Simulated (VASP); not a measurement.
## XPS shifts in Os3W2

Which atoms of Os3W2 bind their core electrons more tightly, and does the hole change the order?

Program: VASP 6.6.1. Level of theory: LDA; plane waves and PAW (Os, W), in the first sound run; inputs show where later runs differ. Results are calculated unless marked as measured.

## Step 1: The starting structure

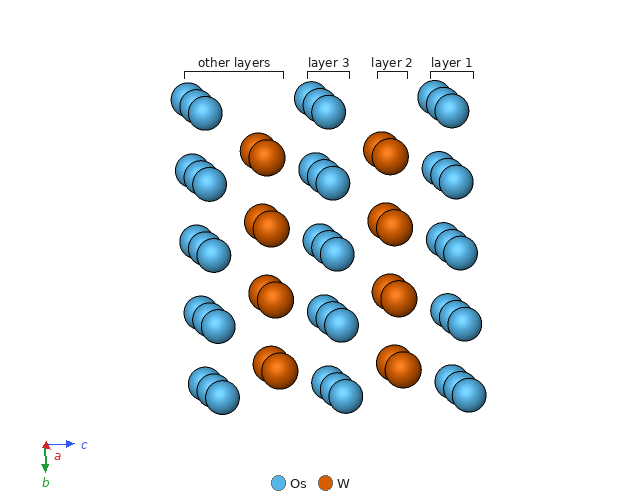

The cell as given, from the side, with the c axis across the page (osmium blue, tungsten orange). 1×2×1 cells are drawn. Some periodic images of atoms are drawn too.

The cell holds 20 atoms: 12 Os and 8 W. Cell: a = 5.500 Å, b = 5.500 Å, c = 22.700 Å, α = 90.0°, β = 90.0°, γ = 60.0°. It derives from Os. W replaces host atoms (under the top layer, both faces). Regions: layer 1, 4 atoms (4 Os); layer 2, 4 atoms (4 W); layer 3, 4 atoms (4 Os); other layers, 8 atoms (4 W and 4 Os). Vacuum lies along c.

## Step 2: Relaxation

The free atoms are relaxed first inside the given cell, which is kept (ISIF = 0), since local probes depend on the positions.

INCAR reads:

```
SYSTEM = Os3W2
PREC = Normal
ENCUT = 330
EDIFF = 1E-05
NELM = 100
ISMEAR = 0
SIGMA = 0.1
LREAL = Auto
ALGO = Fast
GGA = CA
NBANDS = 92
LASPH = .TRUE.
LWAVE = .FALSE.
LCHARG = .FALSE.
KPAR = 2
NCORE = 4
IBRION = 2
NSW = 50
ISIF = 0
EDIFFG = -0.05
```

POSCAR reads:

```
Os3W2
1.0
    5.5000000000      0.0000000000      0.0000000000
    2.7500000000      4.7631397208      0.0000000000
    0.0000000000      0.0000000000     22.7000000000
Os W
12 8
Selective dynamics
Direct
    0.0000000000      0.0000000000      0.6916299560  T T T
    0.5000000000      0.0000000000      0.6916299560  T T T
    0.0000000000      0.5000000000      0.6916299560  T T T
    0.5000000000      0.5000000000      0.6916299560  T T T
    0.0000000000      0.0000000000      0.5000000000  F F F
    0.5000000000      0.0000000000      0.5000000000  F F F
    0.0000000000      0.5000000000      0.5000000000  F F F
    0.5000000000      0.5000000000      0.5000000000  F F F
    0.0000000000      0.0000000000      0.3083700440  T T T
    0.5000000000      0.0000000000      0.3083700440  T T T
    0.0000000000      0.5000000000      0.3083700440  T T T
    0.5000000000      0.5000000000      0.3083700440  T T T
    0.8333333330      0.3333333330      0.5958149780  T T T
    0.3333333330      0.3333333330      0.5958149780  T T T
    0.8333333330      0.8333333330      0.5958149780  T T T
    0.3333333330      0.8333333330      0.5958149780  T T T
    0.8333333330      0.3333333330      0.4041850220  T T T
    0.3333333330      0.3333333330      0.4041850220  T T T
    0.8333333330      0.8333333330      0.4041850220  T T T
    0.3333333330      0.8333333330      0.4041850220  T T T
```

KPOINTS reads:

```
Automatic mesh
0
Gamma
4 4 1
0 0 0
```

The projector-augmented-wave data sets are Os and W (PBE family, release 64).

Run with:

```bash
mpirun -np 8 vasp_std
```

Log:

```text
[banner, memory and clock lines left out]
running    8 mpi-ranks, on    1 nodes
 distrk:  each k-point on    4 cores,    2 groups
 distr:  one band on    4 cores,    1 groups

 POSCAR found type information on POSCAR OsW
 POSCAR found :  2 types and      20 ions
|                                                                             |
|               ----> ADVICE to this user running VASP <----                  |
|                                                                             |
|     You enforced a specific xc type in the INCAR file but a different       |
|     [... a line on the potential file left out ...]
|     I HOPE YOU KNOW WHAT YOU ARE DOING!                                     |
|                                                                             |

 LDA part: xc-table for (Slater(with rela. corr.)+CA(PZ))
 , standard interpolation
 POSCAR, INCAR and KPOINTS ok, starting setup
 FFT: planning ... GRIDC
 FFT: planning ... GRID_SOFT
 FFT: planning ... GRID
 WAVECAR not read
 entering main loop
       N       E                     dE             d eps       ncg     rms          rms(c)
DAV:   1     0.689089319458E+03    0.68909E+03   -0.47993E+04   736   0.941E+02
DAV:   2    -0.184159241181E+03   -0.87325E+03   -0.79454E+03   928   0.332E+02
DAV:   3    -0.268489854999E+03   -0.84331E+02   -0.79479E+02   952   0.912E+01
DAV:   4    -0.273843935535E+03   -0.53541E+01   -0.52310E+01  1112   0.204E+01
DAV:   5    -0.274036847728E+03   -0.19291E+00   -0.19172E+00  1160   0.358E+00    0.940E+01
RMM:   6    -0.283083995878E+03   -0.90471E+01   -0.14195E+02   827   0.267E+01    0.459E+01
RMM:   7    -0.364168032230E+03   -0.81084E+02   -0.32232E+02   987   0.402E+01    0.507E+01
RMM:   8    -0.256302043912E+03    0.10787E+03   -0.77907E+01   794   0.242E+01    0.142E+01
RMM:   9    -0.254163790973E+03    0.21383E+01   -0.28816E+01   867   0.123E+01    0.632E+00
RMM:  10    -0.254698786502E+03   -0.53500E+00   -0.55060E+00   957   0.511E+00    0.437E+00
RMM:  11    -0.254763457373E+03   -0.64671E-01   -0.66073E-01   945   0.163E+00    0.351E+00
RMM:  12    -0.254770123888E+03   -0.66665E-02   -0.40503E-01   855   0.121E+00    0.170E+00
RMM:  13    -0.254701480073E+03    0.68644E-01   -0.16042E-01   802   0.107E+00    0.973E-01
RMM:  14    -0.254703991991E+03   -0.25119E-02   -0.57340E-02   955   0.533E-01    0.604E-01
RMM:  15    -0.254703051763E+03    0.94023E-03   -0.75479E-03   964   0.166E-01    0.561E-01
RMM:  16    -0.254700769971E+03    0.22818E-02   -0.54948E-03   797   0.198E-01    0.521E-01
RMM:  17    -0.254700289430E+03    0.48054E-03   -0.14318E-02   924   0.253E-01    0.289E-01
RMM:  18    -0.254699822833E+03    0.46660E-03   -0.17683E-03   881   0.105E-01    0.233E-01
RMM:  19    -0.254699175355E+03    0.64748E-03   -0.10915E-03   810   0.869E-02    0.114E-01
RMM:  20    -0.254699553004E+03   -0.37765E-03   -0.48884E-03  1011   0.137E-01    0.129E-01
RMM:  21    -0.254699374841E+03    0.17816E-03   -0.47619E-04   769   0.678E-02    0.534E-02
RMM:  22    -0.254699537030E+03   -0.16219E-03   -0.46773E-04   779   0.394E-02    0.511E-02
RMM:  23    -0.254699623017E+03   -0.85987E-04   -0.12485E-04   714   0.218E-02    0.423E-02
RMM:  24    -0.254699727678E+03   -0.10466E-03   -0.98948E-05   705   0.237E-02    0.257E-02
RMM:  25    -0.254699864147E+03   -0.13647E-03   -0.69343E-05   631   0.166E-02    0.291E-02
RMM:  26    -0.254699888464E+03   -0.24317E-04   -0.11110E-05   451   0.116E-02    0.186E-02
RMM:  27    -0.254699925918E+03   -0.37454E-04   -0.53605E-05   583   0.157E-02    0.158E-02
RMM:  28    -0.254699946414E+03   -0.20496E-04   -0.61758E-06   448   0.991E-03    0.104E-02
RMM:  29    -0.254699951753E+03   -0.53391E-05   -0.24093E-06   422   0.494E-03
   1 F= -.25469995E+03 E0= -.25460968E+03  d E =-.254700E+03
 curvature:   0.00 expect dE= 0.000E+00 dE for cont linesearch  0.000E+00
 trial: gam= 0.00000 g(F)=  0.150E+01 g(S)=  0.000E+00 ort = 0.000E+00 (trialstep = 0.100E+01)
 search vector abs. value=  0.150E+01
 bond charge predicted
       N       E                     dE             d eps       ncg     rms          rms(c)
DAV:   1    -0.255249284221E+03   -0.54934E+00   -0.24458E+02   736   0.417E+01    0.329E+00
RMM:   2    -0.256020782015E+03   -0.77150E+00   -0.52543E+00   780   0.776E+00    0.697E+00
RMM:   3    -0.255345984001E+03    0.67480E+00   -0.62980E-01   775   0.310E+00    0.362E+00
RMM:   4    -0.255374927950E+03   -0.28944E-01   -0.36129E-01   858   0.153E+00    0.369E+00
RMM:   5    -0.255317489068E+03    0.57439E-01   -0.94971E-02   787   0.948E-01    0.283E+00
RMM:   6    -0.255277291679E+03    0.40197E-01   -0.11453E-01   802   0.728E-01    0.947E-01
RMM:   7    -0.255269976036E+03    0.73156E-02   -0.31866E-02   800   0.529E-01    0.447E-01
RMM:   8    -0.255269067161E+03    0.90887E-03   -0.17414E-02   896   0.266E-01    0.417E-01
RMM:   9    -0.255272351803E+03   -0.32846E-02   -0.91713E-03   887   0.178E-01    0.715E-01
RMM:  10    -0.255269699574E+03    0.26522E-02   -0.19479E-03   739   0.135E-01    0.238E-01
RMM:  11    -0.255269287015E+03    0.41256E-03   -0.87263E-04   839   0.654E-02    0.147E-01
RMM:  12    -0.255269198100E+03    0.88915E-04   -0.45154E-04   871   0.391E-02    0.706E-02
RMM:  13    -0.255269204205E+03   -0.61053E-05   -0.25602E-04   845   0.302E-02    0.222E-02
RMM:  14    -0.255269218688E+03   -0.14484E-04   -0.23613E-05   489   0.154E-02    0.127E-02
RMM:  15    -0.255269232404E+03   -0.13715E-04   -0.62531E-06   444   0.743E-03    0.582E-03
RMM:  16    -0.255269253526E+03   -0.21123E-04   -0.34599E-06   425   0.508E-03    0.681E-03
RMM:  17    -0.255269268612E+03   -0.15086E-04   -0.24050E-06   422   0.452E-03    0.503E-03
RMM:  18    -0.255269288351E+03   -0.19739E-04   -0.23459E-06   418   0.417E-03    0.510E-03
RMM:  19    -0.255269290717E+03   -0.23665E-05   -0.87355E-07   307   0.289E-03
   2 F= -.25526929E+03 E0= -.25521494E+03  d E =-.569339E+00
[...]
3 F= -.25532351E+03 E0= -.25525964E+03  d E =-.623559E+00
[...]
4 F= -.25532337E+03 E0= -.25526036E+03  d E =-.623417E+00
[...]
5 F= -.25532479E+03 E0= -.25526169E+03  d E =-.141798E-02
[...]
6 F= -.25532521E+03 E0= -.25526176E+03  d E =-.183835E-02
[...]
7 F= -.25532604E+03 E0= -.25526317E+03  d E =-.834039E-03
 ZBRENT: can't locate minimum, use default step
 trial-energy change:   -0.000834  1 .order   -0.000836   -0.000872   -0.000800
 step:   1.2543(harm=  3.7840)  dis= 0.00762  next Energy=  -255.330469 (dE=-0.526E-02)
 bond charge predicted
       N       E                     dE             d eps       ncg     rms          rms(c)
DAV:   1    -0.255327946398E+03   -0.19058E-02   -0.14150E+00   744   0.315E+00    0.259E-01
RMM:   2    -0.255329753198E+03   -0.18068E-02   -0.72887E-03   749   0.377E-01    0.313E-01
RMM:   3    -0.255327987301E+03    0.17659E-02   -0.31320E-03   798   0.181E-01    0.184E-01
RMM:   4    -0.255327670000E+03    0.31730E-03   -0.43429E-04   775   0.873E-02    0.131E-01
RMM:   5    -0.255327656438E+03    0.13562E-04   -0.41435E-04   752   0.588E-02    0.559E-02
RMM:   6    -0.255327622227E+03    0.34210E-04   -0.12639E-04   750   0.394E-02    0.201E-02
RMM:   7    -0.255327622369E+03   -0.14134E-06   -0.39087E-05   528   0.172E-02
   8 F= -.25532762E+03 E0= -.25526677E+03  d E =-.241562E-02
 curvature:  -2.38 expect dE=-0.684E-03 dE for cont linesearch -0.122E-03
 trial: gam=-0.20787 g(F)=  0.287E-03 g(S)=  0.000E+00 ort = 0.619E-03 (trialstep = 0.502E+00)
 search vector abs. value=  0.353E-03
 reached required accuracy - stopping structural energy minimisation
```

The job ended after 59 s (8 MPI ranks of Intel Xeon 6975P-C (Granite Rapids), shared host; peak memory 1.3 GiB).

The logs omit lines about the potential files and the build; timing stands in the text.

From OUTCAR (step 2):

```text
ion  position               nearest neighbor table
   1  0.000  0.000  0.692-  13 2.69  16 2.69  15 2.69   3 2.75   3 2.75   4 2.75   4 2.75   2 2.75
                             2 2.75
   2  0.500  0.000  0.692-  14 2.69  15 2.69  16 2.69   4 2.75   3 2.75   4 2.75   3 2.75   1 2.75
                             1 2.75
   3  0.000  0.500  0.692-  15 2.69  14 2.69  13 2.69   1 2.75   1 2.75   2 2.75   2 2.75   4 2.75
                             4 2.75
   4  0.500  0.500  0.692-  16 2.69  13 2.69  14 2.69   2 2.75   1 2.75   2 2.75   1 2.75   3 2.75
                             3 2.75
   5  0.000  0.000  0.500-  13 2.69  17 2.69  16 2.69  20 2.69  19 2.69  15 2.69   7 2.75   7 2.75
                             8 2.75   8 2.75   6 2.75   6 2.75
   6  0.500  0.000  0.500-  14 2.69  18 2.69  15 2.69  19 2.69  16 2.69  20 2.69   8 2.75   7 2.75
                             8 2.75   7 2.75   5 2.75   5 2.75
   7  0.000  0.500  0.500-  15 2.69  19 2.69  18 2.69  14 2.69  13 2.69  17 2.69   5 2.75   5 2.75
                             6 2.75   6 2.75   8 2.75   8 2.75
   8  0.500  0.500  0.500-  16 2.69  20 2.69  17 2.69  13 2.69  18 2.69  14 2.69   6 2.75   5 2.75
                             6 2.75   5 2.75   7 2.75   7 2.75
   9  0.000  0.000  0.308-  17 2.69  20 2.69  19 2.69  11 2.75  11 2.75  12 2.75  12 2.75  10 2.75
                            10 2.75
  10  0.500  0.000  0.308-  18 2.69  19 2.69  20 2.69  12 2.75  11 2.75  12 2.75  11 2.75   9 2.75
                             9 2.75
  11  0.000  0.500  0.308-  19 2.69  18 2.69  17 2.69   9 2.75   9 2.75  10 2.75  10 2.75  12 2.75
                            12 2.75
  12  0.500  0.500  0.308-  20 2.69  17 2.69  18 2.69  10 2.75   9 2.75  10 2.75   9 2.75  11 2.75
                            11 2.75
  13  0.833  0.333  0.596-   1 2.69   5 2.69   4 2.69   8 2.69   7 2.69   3 2.69  15 2.75  15 2.75
                            16 2.75  16 2.75  14 2.75  14 2.75
  14  0.333  0.333  0.596-   2 2.69   6 2.69   3 2.69   7 2.69   4 2.69   8 2.69  16 2.75  15 2.75
                            16 2.75  15 2.75  13 2.75  13 2.75
  15  0.833  0.833  0.596-   3 2.69   7 2.69   6 2.69   2 2.69   1 2.69   5 2.69  13 2.75  13 2.75
                            14 2.75  14 2.75  16 2.75  16 2.75
  16  0.333  0.833  0.596-   4 2.69   8 2.69   5 2.69   1 2.69   6 2.69   2 2.69  14 2.75  13 2.75
                            14 2.75  13 2.75  15 2.75  15 2.75
  17  0.833  0.333  0.404-   5 2.69   9 2.69   8 2.69  12 2.69  11 2.69   7 2.69  19 2.75  19 2.75
                            20 2.75  20 2.75  18 2.75  18 2.75
  18  0.333  0.333  0.404-   6 2.69  10 2.69   7 2.69  11 2.69   8 2.69  12 2.69  20 2.75  19 2.75
                            20 2.75  19 2.75  17 2.75  17 2.75
  19  0.833  0.833  0.404-   7 2.69  11 2.69  10 2.69   6 2.69   5 2.69   9 2.69  17 2.75  17 2.75
                            18 2.75  18 2.75  20 2.75  20 2.75
  20  0.333  0.833  0.404-   8 2.69  12 2.69   9 2.69   5 2.69  10 2.69   6 2.69  18 2.75  17 2.75
                            18 2.75  17 2.75  19 2.75  19 2.75

  LATTYP: Found a hexagonal cell.
 ALAT       =     5.5000000000
 C/A-ratio  =     4.1272727273

 Subroutine GETGRP returns: Found 12 space group operations
 (whereof 12 operations were pure point group operations)

The static configuration has the point symmetry D_3h.

 Found      4 irreducible k-points:

   k-points           NKPTS =      4   k-points in BZ     NKDIM =      4   number of bands    NBANDS=     92

   dimension x,y,z NGX =    24 NGY =   24 NGZ =  108
   dimension x,y,z NGXF=    48 NGYF=   48 NGZF=  216

   ENCUT  =  330.0 eV  24.25 Ry    4.92 a.u.   8.15  8.15 33.62*2*pi/ulx,y,z

   NELECT =     144.0000    total number of electrons

 k-points in reciprocal lattice and weights: Automatic mesh
   0.00000000  0.00000000  0.00000000       0.062
   0.25000000  0.00000000  0.00000000       0.375
   0.50000000  0.00000000  0.00000000       0.188
   0.50000000  0.25000000  0.00000000       0.375

 average (electrostatic) potential at core
       1 -49.9425       2 -49.9425       3 -49.9425       4 -49.9425       5 -50.1280
       6 -50.1280       7 -50.1280       8 -50.1280       9 -49.9425      10 -49.9425
      11 -49.9425      12 -49.9425      13 -43.0791      14 -43.0791      15 -43.0791
      16 -43.0791      17 -43.0791      18 -43.0791      19 -43.0791      20 -43.0791

 E-fermi :   1.3323

 k-point     1 :       0.0000    0.0000    0.0000
  band No.  band energies     occupation
    ...
     60       1.0479      1.99994
     61       1.0479      1.99994
     62       1.1791      1.96969
     63       1.1791      1.96969
     64       1.1791      1.96969
     65       1.4563      0.07938
     66       1.4563      0.07938
     67       1.4563      0.07938
     68       1.5559      0.00156
     69       1.5559      0.00156
    ...

 k-point     2 :       0.2500    0.0000    0.0000
  band No.  band energies     occupation
    ...
     68       1.1020      1.99887
     69       1.1087      1.99843
     70       1.1087      1.99843
     71       1.2110      1.91364
     72       1.2787      1.55171
     73       1.3931      0.38991
     74       1.6197      0.00005
     75       1.8232      0.00000
     76       1.8232      0.00000
     77       2.1951      0.00000
    ...

 k-point     3 :       0.5000    0.0000    0.0000
  band No.  band energies     occupation
    ...
     68       0.7902      2.00000
     69       1.0902      1.99938
     70       1.0902      1.99938
     71       1.2378      1.81847
     72       1.2378      1.81847
     73       1.3846      0.45937
     74       1.3846      0.45937
     75       1.6169      0.00006
     76       1.6169      0.00006
     77       1.6860      0.00000
    ...

  energy-cutoff  :      330.00
  volume of cell :      594.68
      direct lattice vectors                 reciprocal lattice vectors
     5.500000000  0.000000000  0.000000000     0.181818182 -0.104972776  0.000000000
     2.750000000  4.763139721  0.000000000     0.000000000  0.209945552  0.000000000
     0.000000000  0.000000000 22.700000000     0.000000000  0.000000000  0.044052863

 POSITION                                       TOTAL-FORCE (eV/Angst)
 -----------------------------------------------------------------------------------
      2.75000      4.76314     15.65028         0.000000      0.000000     -0.020947
      5.50000      4.76314     15.65028         0.000000      0.000000     -0.020947
      1.37500      2.38157     15.65028        -0.000000      0.000000     -0.020947
      4.12500      2.38157     15.65028         0.000000      0.000000     -0.020947
      0.00000      0.00000     11.35000         0.000000      0.000000      0.000000
      2.75000      0.00000     11.35000        -0.000000      0.000000      0.000000
      1.37500      2.38157     11.35000         0.000000      0.000000      0.000000
      4.12500      2.38157     11.35000        -0.000000      0.000000      0.000000
      0.00000      0.00000      7.04972         0.000000     -0.000000      0.020947
      2.75000      0.00000      7.04972         0.000000     -0.000000      0.020947
      1.37500      2.38157      7.04972         0.000000     -0.000000      0.020947
      4.12500      2.38157      7.04972        -0.000000     -0.000000      0.020947
      5.50000      1.58771     13.58034         0.000000     -0.000000      0.017484
      2.75000      1.58771     13.58034         0.000000     -0.000000      0.017484
      6.87500      3.96928     13.58034         0.000000      0.000000      0.017484
      4.12500      3.96928     13.58034         0.000000     -0.000000      0.017484
      5.50000      1.58771      9.11966        -0.000000     -0.000000     -0.017484
      2.75000      1.58771      9.11966        -0.000000     -0.000000     -0.017484
      6.87500      3.96928      9.11966        -0.000000     -0.000000     -0.017484
      4.12500      3.96928      9.11966        -0.000000     -0.000000     -0.017484
 -----------------------------------------------------------------------------------
    total drift:                               -0.000001     -0.000000     -0.000000

  FREE ENERGIE OF THE ION-ELECTRON SYSTEM (eV)
  ---------------------------------------------------
  free  energy   TOTEN  =      -255.3276223687 eV

  energy  without entropy=     -255.2059182310  energy(sigma->0) =     -255.26677030

 reached required accuracy - stopping structural energy minimisation

[... 1 further part left out ...]
```

CONTCAR:

```
Os3W2
   1.00000000000000
     5.5000000000000000    0.0000000000000000    0.0000000000000000
     2.7500000000000000    4.7631397207999999    0.0000000000000000
     0.0000000000000000    0.0000000000000000   22.6999999999999993
  Os              W
    12     8
Selective dynamics
Direct
     0.0000000000000000    1.0000000000000000    0.6894395930642576   T   T   T
     0.5000000000000000    1.0000000000000000    0.6894395930642576   T   T   T
     0.0000000000000000    0.5000000000000000    0.6894395930642576   T   T   T
     0.5000000000000000    0.5000000000000000    0.6894395930642576   T   T   T
     0.0000000000000000    0.0000000000000000    0.5000000000000000   F   F   F
     0.5000000000000000    0.0000000000000000    0.5000000000000000   F   F   F
     0.0000000000000000    0.5000000000000000    0.5000000000000000   F   F   F
     0.5000000000000000    0.5000000000000000    0.5000000000000000   F   F   F
     0.0000000000000000    0.0000000000000000    0.3105604069357424   T   T   T
     0.5000000000000000    0.0000000000000000    0.3105604069357424   T   T   T
     0.0000000000000000    0.5000000000000000    0.3105604069357424   T   T   T
     0.5000000000000000    0.5000000000000000    0.3105604069357424   T   T   T
     0.8333333329999988    0.3333333329999988    0.5982527422359484   T   T   T
     0.3333333329999988    0.3333333329999988    0.5982527422359484   T   T   T
     0.8333333329999988    0.8333333329999988    0.5982527422359484   T   T   T
     0.3333333329999988    0.8333333329999988    0.5982527422359484   T   T   T
     0.8333333329999988    0.3333333329999988    0.4017472577640518   T   T   T
     0.3333333329999988    0.3333333329999988    0.4017472577640518   T   T   T
     0.8333333329999988    0.8333333329999988    0.4017472577640518   T   T   T
     0.3333333329999988    0.8333333329999988    0.4017472577640518   T   T   T
```

The PAW data sets were made with PBE, though LDA sets exist; this is a small mismatch. The data set W keeps the semicore shell frozen, which is cheaper and a little less accurate. The run keeps the 12 symmetry operations of its start, so it cannot find a distortion of lower symmetry.

[end of part 1 of 3]

[Lines on the potential files, build, host, timing and source positions are cut from VASP's logs without a mark.]

[Logs are printed without paths, hosts, clocks, repeated set-up lines and the standing remarks that a program may print on its own settings, such as how far it seeks lower states.]

[Hosts, paths, dates, database ids (printed as entryN), source tags and the programs' standing remarks are cut or masked in the printed files.]
